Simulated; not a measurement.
# Electron bands of HfSeS

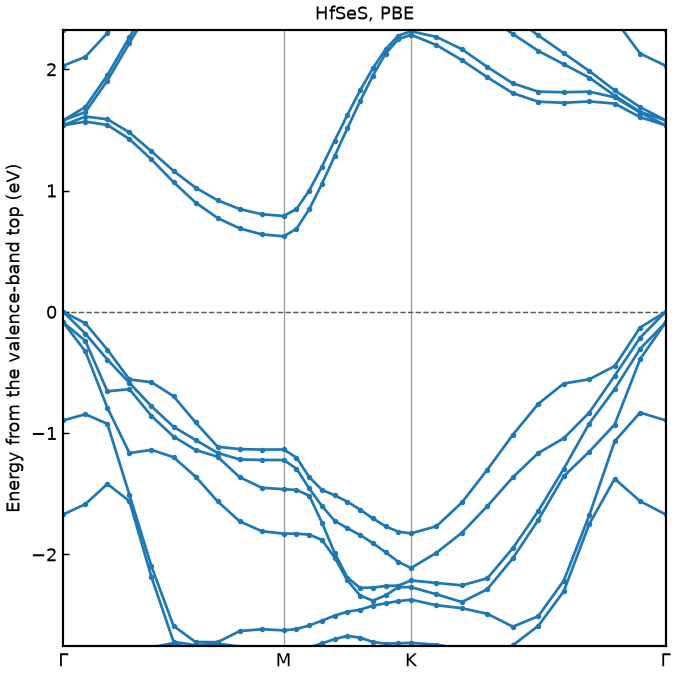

Two layers of HfSeS, with a = 3.677 Å in the plane. These bands were computed with PBE (a plane-wave cutoff of 420 eV and 6 × 6 × 1 k-points). Dots are the computed points. Zero is the top of the valence band.

Along this path the valence-band top lies at Γ and the conduction-band bottom at M. The gap between them is 0.62 eV and indirect; the smallest vertical gap is 1.54 eV, at Γ. Spin–orbit coupling is left out.

```
point  highest filled (eV)  lowest empty (eV)  difference (eV)
    Γ                 0.00               1.54             1.54
    M                −1.13               0.62             1.76
    K                −1.83               2.28             4.11
```

Cost of the run (SCF and bands, PBE, HfSeS, 6 atoms, k-mesh 6×6×1, cutoff 420 eV): 20 s of wall time on 4 threads of Arm Neoverse V1, shared host.
